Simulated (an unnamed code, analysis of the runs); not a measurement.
# Scatterers in a linear Pt chain, part 4 of 5

Aim: how strongly do single defects scatter electrons in this chain?

unnamed code; DFT PBE, plane waves, PAW; relaxation of a chain's period (the session's first sound run).

So far, conductance of the junction (G₀): step 5 (the open system, k-mesh 1×1×5) 1.10.

**7. Transmission, k-mesh 1×1×4**

This step: DFT PBE, plane waves, PAW; transmission of a junction in a chain (unnamed code).

System of this step: linear Pt chain, one atom moved sideways, not relaxed. The cell holds 13 atoms: 13 Pt. Cell: a = 7.500 Å, b = 7.500 Å, c = 30.570 Å, α = 90.0°, β = 90.0°, γ = 90.0°. Regions: held atoms, 8 atoms (8 Pt); free atoms, 5 atoms (5 Pt). Vacuum lies along a and b. The structure's axis is c.

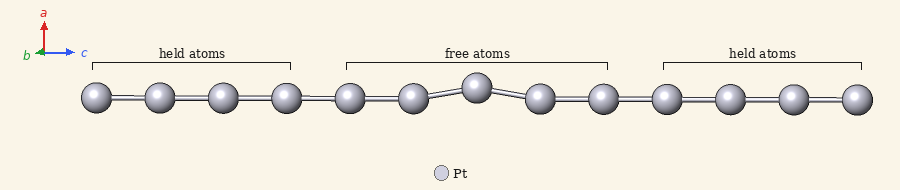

The cell of this step (platinum light grey).

The transmission is computed for this geometry in the same way.

The input, input.yaml:

```yaml
crystal:
  lattice:
    - [7.5, 0.0, 0.0]
    - [0.0, 7.5, 0.0]
    - [0.0, 0.0, 30.5697103835]
  atoms:
    - { symbol: Pt, position: [0.5, 0.5, 0.0] }
    - { symbol: Pt, position: [0.5, 0.5, 0.076923077] }
    - { symbol: Pt, position: [0.5, 0.5, 0.153846154] }
    - { symbol: Pt, position: [0.5, 0.5, 0.230769231] }
    - { symbol: Pt, position: [0.5, 0.5, 0.307692308] }
    - { symbol: Pt, position: [0.5, 0.5, 0.384615385] }
    - { symbol: Pt, position: [0.553333333, 0.5, 0.461538462] }
    - { symbol: Pt, position: [0.5, 0.5, 0.538461538] }
    - { symbol: Pt, position: [0.5, 0.5, 0.615384615] }
    - { symbol: Pt, position: [0.5, 0.5, 0.692307692] }
    - { symbol: Pt, position: [0.5, 0.5, 0.769230769] }
    - { symbol: Pt, position: [0.5, 0.5, 0.846153846] }
    - { symbol: Pt, position: [0.5, 0.5, 0.923076923] }
kpoints:
  mp_grid: { grid: [1, 1, 4] }
scf:
  occupations: { method: fermi_dirac, width: 0.05 }
hamiltonian:
  xc: pbe
output:
  transmission:
    e_range: [-2, 2]
    de: 0.035
    kmesh: [1, 1]
    reduced_basis: true
    leads: [[12, 0]]
  dos: { projected: true, e_range: [-4, 3] }
  write_potential: true
  write_density: true
  volumetric_format: npy
```

Command:

```
dft run input.yaml --threads 4 --pin off --max-ram 8192MiB --backend cpu --events-out ev --progress --plain --runs-dir out
```

Numbers of over 12 decimals in the logs are rounded to 6 here.

The program printed:

```text
[...]
Crystal: 13 atoms, lattice volume = 1719.546 Å³
Basis set: ecut = 420 eV, 33703 PW (Γ)
Bands: 141, of which v1, the nominal top of the filled ones, is band 117 counted from 1 (116 counted from 0)
Symmetry: 4 space group operations
[...]
k-points: 3 of 4
[...]
SCF iter   1: F=—  HF=-162765.468076 eV  |F-HF|=—  |Δ(HF+E_count)|=         —  Δρ=6.02e-3  dr2=7.79e-1  ethr=1.77e-3  ⟨swp⟩=6.0  Hψ=1564  notcnv=0  defer=12
[...]
SCF iter   9: F=-162765.511733 eV  HF=-162765.511733 eV  |F-HF|=2.20e-8  |Δ(HF+E_count)|=   2.01e-9  Δρ=9.82e-7  dr2=3.05e-8  ethr=4.27e-11  ⟨swp⟩=12.3  Hψ=1102  notcnv=0
SCF 1 converged in 9 iterations: F = -162765.511733 eV  dr2 = 3.05e-8
[...]
transmission: 38 of 228 steps passed
transmission: 76 of 228 steps passed
[...]
transmission: 228 of 228 steps passed
[...]
SCF converged after 9 iterations
Free energy (F): -162765.511733 eV
[...]
Internal energy: -162765.359495 eV  (E = F + TS)
E sigma→0 (E₀):  -162765.435614 eV
Entropy (-TS):   -0.152239 eV (-11.711 meV/atom)
Fermi energy:    -2.807298 eV
[...]
--- Band table (eV) ---
  k-point 0: bands = [... 113 lower, -3.2852, -3.0010, -2.9833, -2.6941, -2.6304, -2.5815, -2.5330, -2.5139, ... 20 higher]
  k-point 1: bands = [... 113 lower, -3.2281, -3.1872, -2.9213, -2.8169, -2.7612, -2.7381, -2.5551, -2.5156, ... 20 higher]
  k-point 2: bands = [... 113 lower, -3.1673, -3.0323, -3.0091, -2.9671, -2.9647, -2.6723, -2.6665, -2.4903, ... 20 higher]
--- Transmission ---
  basis      : 497 plane waves across, 38 finite elements along
  points     : 1, standing for a mesh of 1 x 1
[...]
filled         : 0.8 meV under the level at which it is neutral
    channels       : 4.000000e0 a spin
[...]
junction   : crystal 0 to crystal 0, -0.48 to 27.74 Å
    transmission   : 3.859998e0 a spin
[...]
conductance    : 5.3095e14 S/m² at 300 K (5.3089e14 on every other energy)
[...]
resistance     : 6.8482e-5 Ω µm² beyond half of each lead's own
```

Run time: 84 s. Hardware: 4 threads of Arm Neoverse N1, shared host; peak memory 2.8 GiB.

Numbers from this step:

| Property | Result |
| --- | --- |
| energy at zero smearing | -162765.4356 eV |
| transmission at the energy nearest the Fermi level, one spin | 3.860 |
| step of the lead's Hamiltonian | 4.1 meV |
| conductance of the junction | 3.855 G₀ |

Table of transmission, one spin by energy, zero at the Fermi level:

```tsv
energy (eV)	transmission, one spin
-2.000	2.99
-1.790	2.98
-1.615	3.77
-1.405	5.23
-1.195	5.95
-1.125	5.96
-0.985	5.92
-0.810	5.83
-0.600	5.49
-0.390	3.72
-0.215	3.87
-0.145	3.88
-0.005	3.86
0.205	3.66
0.415	2.37
0.590	2.32
0.800	2.06
1.010	0.955
1.185	0.970
1.395	0.976
1.605	0.979
1.815	0.981
```

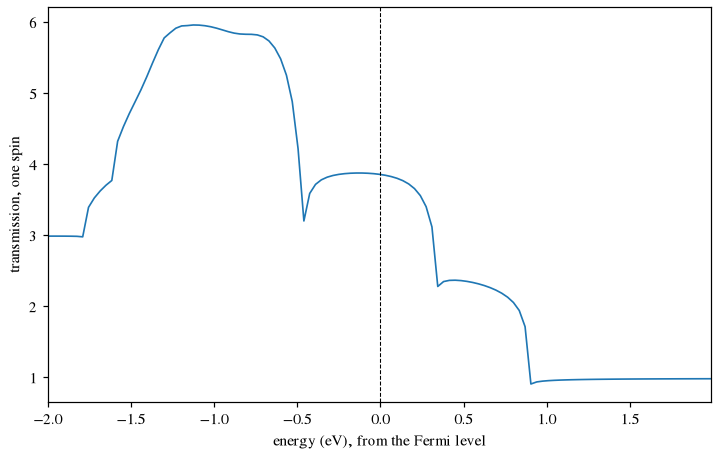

Transmission, one spin against energy.

Table of open channels of the lead, one spin by energy, zero at the Fermi level:

```tsv
energy (eV)	open channels of the lead, one spin
-2.000	3
-1.790	3
-1.615	4
-1.405	6
-1.195	6
-0.985	6
-0.810	6
-0.600	6
-0.390	4
-0.215	4
-0.005	4
0.205	4
0.415	3
0.590	3
0.800	3
1.010	1
1.185	1
1.395	1
1.605	1
1.815	1
```

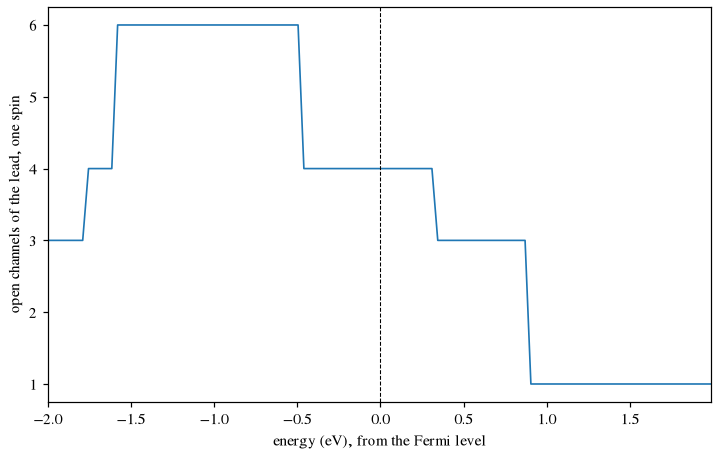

Open channels of the lead, one spin, plotted against energy.

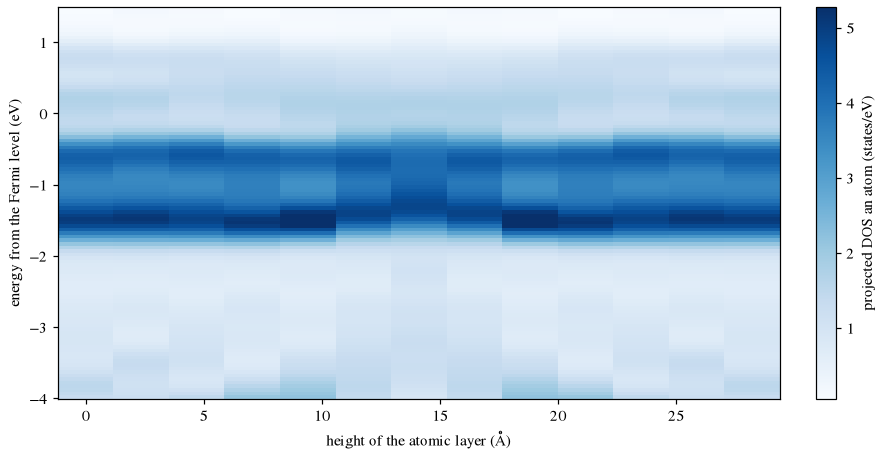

Projected DOS an atom over height of the atomic layer and energy from the Fermi level. Layers: Pt Pt Pt Pt Pt Pt Pt Pt Pt Pt Pt Pt Pt (hydrogen named only where alone); broadened by a Gaussian of 0.15 eV, since few k-points sample the long cell.

The conductance is 3.85 G₀, with 4 channels a spin open in the lead. The lead's Hamiltonian steps by 4.1 meV, which the program lets pass, though it counts in the error estimate.

**8. Conductance and thermopower from T(E)**

This step: Landauer integrals over the computed T(E), interpolated linearly between its energies (analysis of the runs above).

This step gave:

```
conductance at 300 K, interpolated from T(E) : 3.854 G₀
thermopower at 300 K                         : 0.7036 μV/K
Lorenz number over L0                        : 0.9958
```

T(E) held rigid; rough near sharp steps of T(E). The conductance at 300 K by shift of the leads' level:

```tsv
shift of the leads' level (eV)	conductance at 300 K (G₀)
-1.6	4.07
-1.4	5.26
-1.2	5.92
-1.0	5.92
-0.8	5.83
-0.6	5.40
-0.4	3.68
-0.2	3.87
0.0	3.85
0.2	3.63
0.4	2.40
0.6	2.31
0.8	2.00
1.0	0.962
1.2	0.970
1.4	0.976
1.6	0.979
```

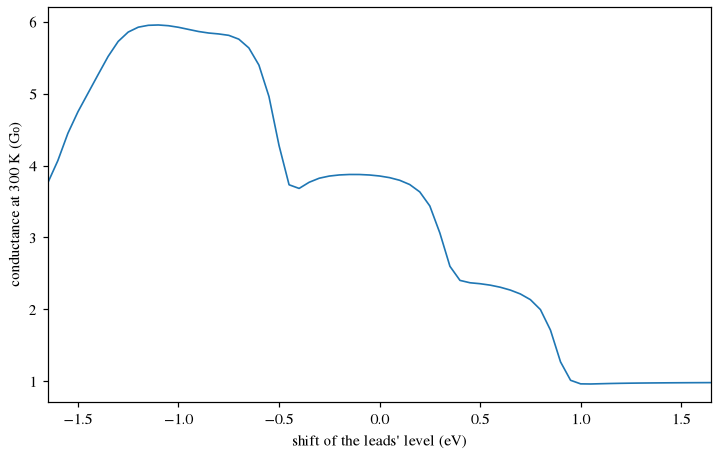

Conductance at 300 K, plotted against shift of the leads' level.

T(E) held rigid; rough near sharp steps of T(E). Thermopower at 300 K against shift of the leads' level:

```tsv
shift of the leads' level (eV)	thermopower at 300 K (μV/K)
-1.50	-8.52
-1.25	-2.47
-1.00	0.636
-0.75	0.921
-0.50	22.0
-0.25	-0.862
0.00	0.704
0.25	11.8
0.50	1.11
0.75	7.49
1.00	4.01
1.25	-0.274
1.50	-0.113
```

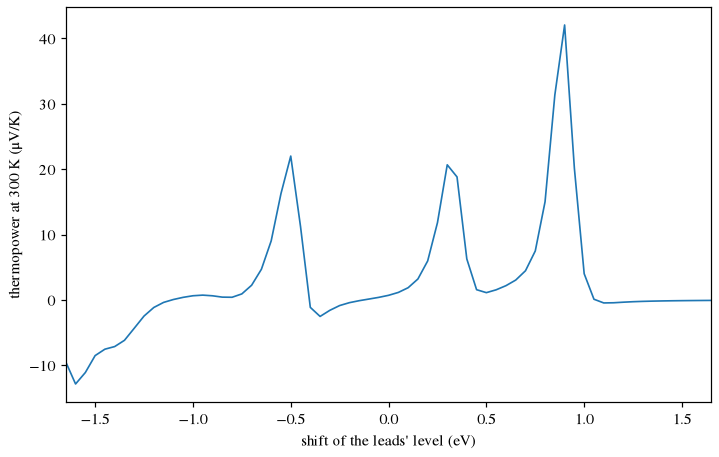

Thermopower at 300 K, plotted against shift of the leads' level.

The two levels move by half the bias each and T(E) is held rigid. Table of current from the zero-bias T(E) by bias:

```tsv
bias (V)	current from the zero-bias T(E) (μA)
0.000	0
0.100	29.9
0.200	59.6
0.300	89.2
0.400	119
0.500	147
0.600	175
0.700	200
0.800	224
0.900	248
1.000	272
1.100	299
1.200	329
1.300	359
1.400	390
1.500	421
1.600	451
1.700	481
1.800	509
1.900	536
2.000	563
```

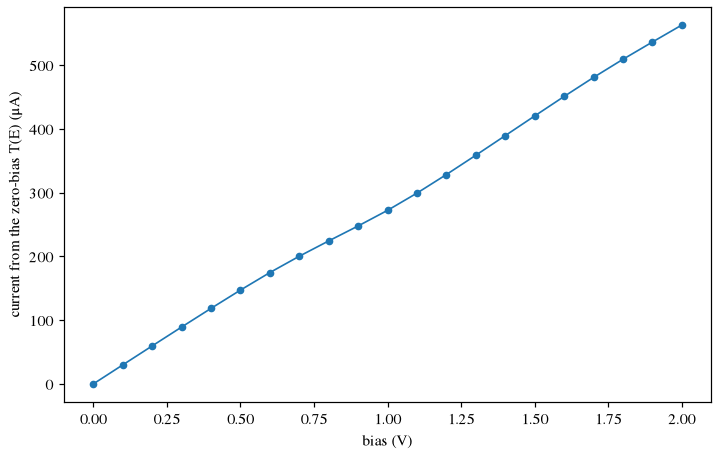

Current from the zero-bias T(E) against bias.

The thermopower is 0.704 μV/K. The Lorenz ratio is 1.00, where the Wiedemann-Franz law gives 1. Moving the level by up to 0.1 eV either way gives 0.13 to 1.9 μV/K.

**9. Relaxing the junction**

This step: DFT PBE, plane waves, PAW; relaxation of a junction in a chain, ends held (unnamed code).

System of this step: linear Pt chain, one Pt replaced by C. The cell holds 13 atoms: 12 Pt and 1 C. Cell: a = 7.500 Å, b = 7.500 Å, c = 29.490 Å, α = 90.0°, β = 90.0°, γ = 90.0°. Regions: held atoms, 7 atoms (7 Pt); free atoms, 6 atoms (5 Pt and 1 C). Vacuum lies along a and b. The structure's axis is c.

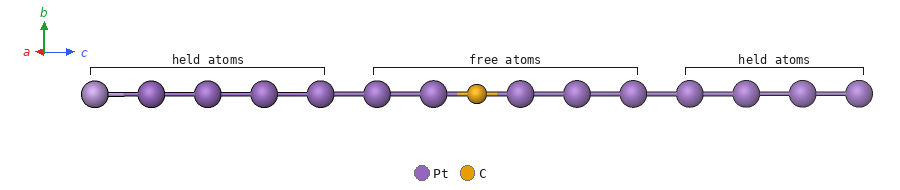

The cell of this step (platinum purple, carbon orange). Some periodic images of atoms are drawn too.

6 atoms at the defect are free to relax, while 7 stay where the perfect chain has them, so that the ends still repeat as a lead.

The input, input.yaml:

```yaml
crystal:
  lattice:
    - [7.5, 0.0, 0.0]
    - [0.0, 7.5, 0.0]
    - [0.0, 0.0, 29.4897103835]
  atoms:
    - { symbol: Pt, position: [0.5, 0.5, 0.0] }
    - { symbol: Pt, position: [0.5, 0.5, 0.079740226] }
    - { symbol: Pt, position: [0.5, 0.5, 0.159480453] }
    - { symbol: Pt, position: [0.5, 0.5, 0.239220679] }
    - { symbol: Pt, position: [0.5, 0.5, 0.318960906] }
    - { symbol: Pt, position: [0.5, 0.5, 0.398701132] }
    - { symbol: C, position: [0.5, 0.5, 0.460129887] }
    - { symbol: Pt, position: [0.5, 0.5, 0.521558641] }
    - { symbol: Pt, position: [0.5, 0.5, 0.601298868] }
    - { symbol: Pt, position: [0.5, 0.5, 0.681039094] }
    - { symbol: Pt, position: [0.5, 0.5, 0.760779321] }
    - { symbol: Pt, position: [0.5, 0.5, 0.840519547] }
    - { symbol: Pt, position: [0.5, 0.5, 0.920259774] }
kpoints:
  mp_grid: { grid: [1, 1, 3] }
scf:
  occupations: { method: fermi_dirac, width: 0.05 }
hamiltonian:
  xc: pbe
relax:
  constraints: [{ sites: [0, 1, 2, 3, 10, 11, 12] }]
  f_tol: 0.03
  max_steps: 40
```

The program printed:

```text
[...]
Crystal: 13 atoms, lattice volume = 1658.796 Å³
Basis set: ecut = 420 eV, 32539 PW (Γ), exchange–correlation on 108×108×400 points (8 copies of the dense FFT grid, shifted against one another)
Bands: 132, of which v1, the nominal top of the filled ones, is band 110 counted from 1 (109 counted from 0)
Symmetry: 8 space group operations
k-points: 2 of 3 (time reversal used)
[...]
SCF iter   1: F=—  HF=-150494.765056 eV  |F-HF|=—  |Δ(HF+E_count)|=         —  Δρ=1.07e-2  dr2=8.01e0  ethr=1.77e-3  ⟨swp⟩=6.0  Hψ=954  notcnv=0  defer=3
[...]
SCF iter   8: F=-150494.504780 eV  HF=-150494.504787 eV  |F-HF|=7.02e-6  |Δ(HF+E_count)|=   2.40e-6  Δρ=1.47e-5  dr2=8.18e-6  ethr=1.02e-8  ⟨swp⟩=4.0  Hψ=810  notcnv=0
SCF 1 converged in 8 iterations: F = -150494.504780 eV  dr2 = 8.18e-6
[...]
relax step   1: F+E_penalty+E_count = -150494.50477966 eV  Δ(F+E_penalty+E_count) = +0.000e0 eV  max|allowed force component| = 2.405e0 eV/Å  Δτ_max = 0.0000 Å  (8 SCF iters, dr2 threshold 2.25e-5 eV, accepted)
[...]
SCF iter   6: F=-150494.684239 eV  HF=-150494.684283 eV  |F-HF|=4.39e-5  |Δ(HF+E_count)|=   8.00e-5  Δρ=5.05e-5  dr2=6.70e-5  ethr=4.55e-8  ⟨swp⟩=3.0  Hψ=935  notcnv=0
SCF 2 converged in 6 iterations: F = -150494.684239 eV  dr2 = 6.70e-5
relax step   2: F+E_penalty+E_count = -150494.68423897 eV  Δ(F+E_penalty+E_count) = -1.795e-1 eV  max|allowed force component| = 8.151e-1 eV/Å  Δτ_max = 0.0888 Å  (6 SCF iters, dr2 threshold 1.00e-4 eV, accepted)
SCF iter   1: F=—  HF=-150494.724268 eV  |F-HF|=—  |Δ(HF+E_count)|=         —  Δρ=2.78e-3  dr2=1.28e-1  ethr=8.82e-4  ⟨swp⟩=3.5  Hψ=502  notcnv=0  defer=19
[...]
SCF iter   6: F=-150494.705518 eV  HF=-150494.705525 eV  |F-HF|=6.72e-6  |Δ(HF+E_count)|=   1.01e-6  Δρ=1.45e-5  dr2=7.08e-6  ethr=1.89e-8  ⟨swp⟩=4.0  Hψ=622  notcnv=0
SCF 3 converged in 6 iterations: F = -150494.705518 eV  dr2 = 7.08e-6
relax step   3: F+E_penalty+E_count = -150494.70551813 eV  Δ(F+E_penalty+E_count) = -2.128e-2 eV  max|allowed force component| = 2.757e-1 eV/Å  Δτ_max = 0.0440 Å  (6 SCF iters, dr2 threshold 4.15e-5 eV, accepted)
[...]
relax step   4: F+E_penalty+E_count = -150494.70822779 eV  Δ(F+E_penalty+E_count) = -2.710e-3 eV  max|allowed force component| = 1.077e-2 eV/Å  Δτ_max = 0.0108 Å  (5 SCF iters, dr2 threshold 8.70e-6 eV, accepted)
[...]
SCF iter   4: F=-150494.708229 eV  HF=-150494.708229 eV  |F-HF|=1.42e-8  |Δ(HF+E_count)|=   8.35e-9  Δρ=7.48e-7  dr2=1.65e-8  ethr=4.55e-11  ⟨swp⟩=3.0  Hψ=883  notcnv=0
SCF 5 converged in 4 iterations: F = -150494.708229 eV  dr2 = 1.65e-8
relax step   5: F+E_penalty+E_count = -150494.70822946 eV  Δ(F+E_penalty+E_count) = -1.671e-6 eV  max|allowed force component| = 1.068e-2 eV/Å  Δτ_max = 0.0000 Å  (4 SCF iters, accepted)
SCF converged after 4 iterations
Free energy (F): -150494.708229 eV
[...]
Internal energy: -150494.570797 eV  (E = F + TS)
E sigma→0 (E₀):  -150494.639513 eV
Entropy (-TS):   -0.137433 eV (-10.572 meV/atom)
Fermi energy:    -2.891078 eV
[...]
--- Forces (eV/Å), atoms counted from 1 ---
  atom   1  Pt    -0.00000000     0.00000000     0.27104713
  atom   2  Pt    -0.00000000     0.00000000     0.41436761
  atom   3  Pt    -0.00000000     0.00000000     0.10268877
  atom   4  Pt    -0.00000000     0.00000000    -1.00895374
  atom   5  Pt     0.00000000     0.00000000     0.00420217
  atom   6  Pt    -0.00000000     0.00000000     0.00454561
  atom   7  C     -0.00000000     0.00000000     0.00040994
  atom   8  Pt     0.00000000     0.00000000    -0.00522737
  atom   9  Pt    -0.00000000     0.00000000    -0.00522608
  atom  10  Pt     0.00000000     0.00000000     0.01067754
  atom  11  Pt     0.00000000     0.00000000     0.87606497
  atom  12  Pt     0.00000000     0.00000000    -0.44891474
  atom  13  Pt     0.00000000     0.00000000    -0.21564262
  max |Σ_I F_I| component: 3.92e-5 eV/Å
--- Relaxed structure (5 steps of the walk, 5 accepted, 0 SCFs on fresh bases) ---
  F+E_penalty+E_count = -150494.70822946 eV   max|allowed force component| = 1.068e-2 eV/Å
  atoms:
    - { symbol: Pt, position: [0.5, 0.5, -2.3076924772811822e-10] }
    - { symbol: Pt, position: [0.5, 0.5, 0.079740] }
    - { symbol: Pt, position: [0.5, 0.5, 0.159480] }
    - { symbol: Pt, position: [0.5, 0.5, 0.239221] }
    - { symbol: Pt, position: [0.5, 0.5, 0.318564] }
    - { symbol: Pt, position: [0.5, 0.5, 0.401618] }
    - { symbol: C, position: [0.5, 0.5, 0.461067] }
    - { symbol: Pt, position: [0.5, 0.5, 0.520535] }
    - { symbol: Pt, position: [0.5, 0.5, 0.603654] }
    - { symbol: Pt, position: [0.5, 0.5, 0.682964] }
    - { symbol: Pt, position: [0.5, 0.5, 0.760779] }
    - { symbol: Pt, position: [0.5, 0.5, 0.840520] }
    - { symbol: Pt, position: [0.5, 0.5, 0.920260] }
```

The job ended after 62 s (4 threads; peak memory 2.1 GiB).

Relaxation path:

```tsv
step	energy less that of the first step (eV)	largest force component (eV/Å)
1	0.0000	2.4050
2	-0.1795	0.8151
3	-0.2007	0.2757
4	-0.2034	0.0108
5	-0.2034	0.0107
```

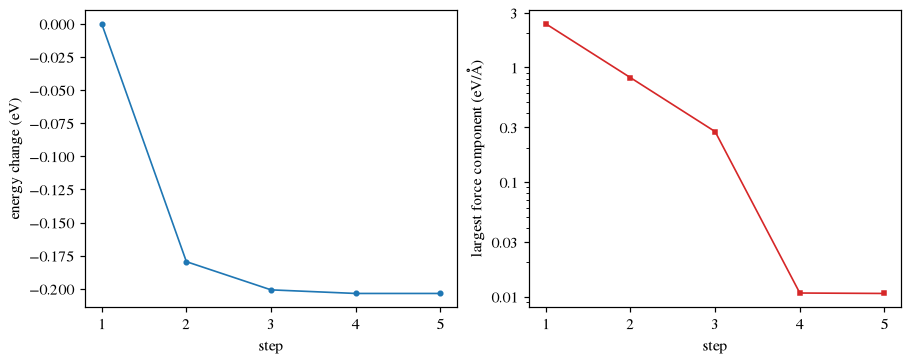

Energy and largest force along the relaxation.

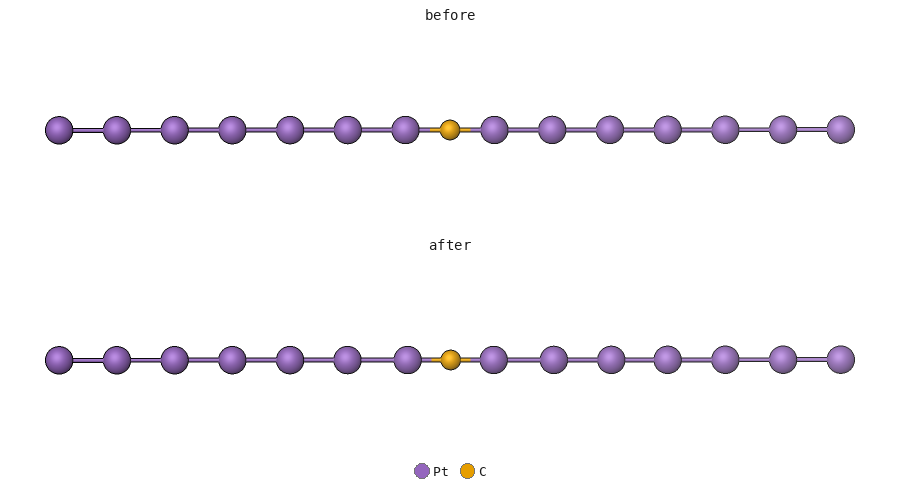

The structure before and after the relaxation, drawn at the same scale.

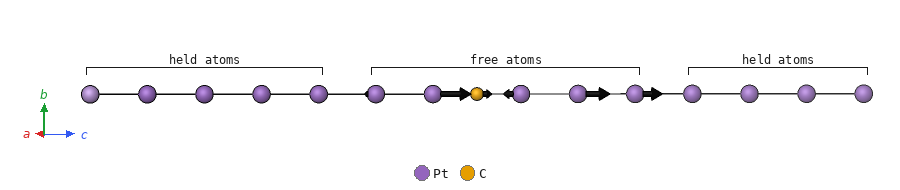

Displacements in the relaxation, exaggerated; the longest in the cell stands for 0.09 Å. Some periodic images of atoms are drawn too.

The atoms that moved most (Å):

```tsv
atom	dx	dy	dz	length
Pt6	0.000	0.000	0.086	0.086
Pt9	0.000	0.000	0.069	0.069
Pt10	0.000	0.000	0.057	0.057
Pt8	0.000	0.000	-0.030	0.030
C7	0.000	0.000	0.028	0.028
Pt5	0.000	0.000	-0.012	0.012
```

Final coordinates:

```cif
data_structure
_symmetry_space_group_name_H-M 'P 1'
_symmetry_Int_Tables_number 1
_cell_length_a 7.5000
_cell_length_b 7.5000
_cell_length_c 29.4897
_cell_angle_alpha 90.000
_cell_angle_beta 90.000
_cell_angle_gamma 90.000
_cell_volume 1658.80
loop_
_atom_site_label
_atom_site_type_symbol
_atom_site_fract_x
_atom_site_fract_y
_atom_site_fract_z
_atom_site_occupancy
Pt1 Pt 0.50000 0.50000 0.00000 1
Pt2 Pt 0.50000 0.50000 0.07974 1
Pt3 Pt 0.50000 0.50000 0.15948 1
Pt4 Pt 0.50000 0.50000 0.23922 1
Pt5 Pt 0.50000 0.50000 0.31856 1
Pt6 Pt 0.50000 0.50000 0.40162 1
C7 C 0.50000 0.50000 0.46107 1
Pt8 Pt 0.50000 0.50000 0.52054 1
Pt9 Pt 0.50000 0.50000 0.60365 1
Pt10 Pt 0.50000 0.50000 0.68296 1
Pt11 Pt 0.50000 0.50000 0.76078 1
Pt12 Pt 0.50000 0.50000 0.84052 1
Pt13 Pt 0.50000 0.50000 0.92026 1
```

This step gave:

```
energy at zero smearing : -150494.6395 eV
```

The largest force component on a free atom ends at 0.011 eV/Å, under the limit of 0.03. C ends nearest to Pt at 1.75 Å and Pt at 1.75 Å.

(Continued in part 5 of 5.)

[Logs are printed without paths, hosts, clocks, repeated set-up lines and the standing remarks that a program may print on its own settings, such as how far it seeks lower states.]

[Hosts, paths, dates, database ids (printed as entryN), source tags and the programs' standing remarks are cut or masked in the printed files.]
